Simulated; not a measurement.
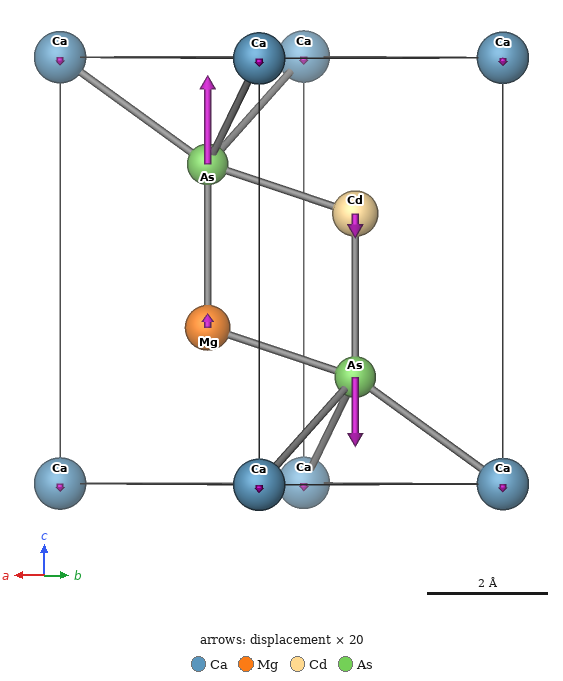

This is a relaxation of a crystal of CaMgCdAs2 (a generated structure, set up in P3m1). The starting structure is drawn; purple arrows show the displacements (the part carried along by the change of the cell is left out), magnified 20 times.

The picture is a ball-and-stick view of the cell of the calculation, seen from a free direction.

These are results of DFT PBE, scalar-relativistic, plane waves, PAW; settings changed, not measurements.

Input
```yaml
crystal:
  lattice:
    - [4.3549011779, 0.0, 0.0]
    - [-2.1774505889, 3.771455051, 0.0]
    - [0.0, 0.0, 7.1544806867]
  atoms:
    - { symbol: Ca, position: [0.0, 0.0, 0.0] }
    - { symbol: Mg, position: [0.6666666667, 0.3333333333, 0.3658] }
    - { symbol: Cd, position: [0.3333333333, 0.6666666667, 0.6342] }
    - { symbol: As, position: [0.3333333333, 0.6666666667, 0.2507] }
    - { symbol: As, position: [0.6666666667, 0.3333333333, 0.7493] }
basis:
  ecutwfc: 420
  xc_grid: 2
kpoints:
  mp_grid: { grid: [6, 6, 4] }
hamiltonian:
  xc: pbe
scf:
  occupations: { method: fermi_dirac, width: 0.05 }
output:
  forces: true
  eigenvalues: true
  stress: true
relax:
  adjacent_minimum: "off"
  f_tol: 0.005
  max_steps: 80
  cell: { stress_tol: 0.05 }
```

Command:
```bash
dft run input.yaml --threads 2 --pin off --max-ram 6144MiB --backend cpu --events-out ev --progress --plain --runs-dir out
```

### Atoms of which element are displaced furthest, and by how much?

Arsenic: up to 0.075 Å, against 0.021 Å for cadmium.

### What happened in the run?

The energy falls by 58.0 meV per cell of the calculation in 4 accepted moves (5 points after the start). The largest force component goes from 0.55 to 0.0032 eV/Å. Pressure: 2.21 GPa at the start and 0.01 GPa at the end. At 1 point the geometry stayed and the basis and grid were re-selected for the new cell (energy shift of 0.5 meV per cell of the calculation at most each time). The largest move relative to the cell is that of As5, 0.075 Å along +c. By element the largest moves are As 0.075 Å, Cd 0.021 Å, Mg 0.012 Å, Ca 0.007 Å. The volume changes by +2.8 %, with a = b 4.355 → 4.409 Å (+1.2 %), c 7.154 → 7.177 Å (+0.3 %). Near-neighbour distances that change, for instance: Mg2–As5 2.744 → 2.815 Å, Cd3–As5 2.646 → 2.707 Å, Mg2–As4 2.646 → 2.699 Å, Cd3–As4 2.744 → 2.790 Å. Bond angles that change, for instance: As5–Ca1–As5 89.7° → 91.8°. The space group stays P3m1 (No. 156). The run took 40 s on 2 threads of Arm Neoverse V2 (shared host), peak memory 0.43 GiB.
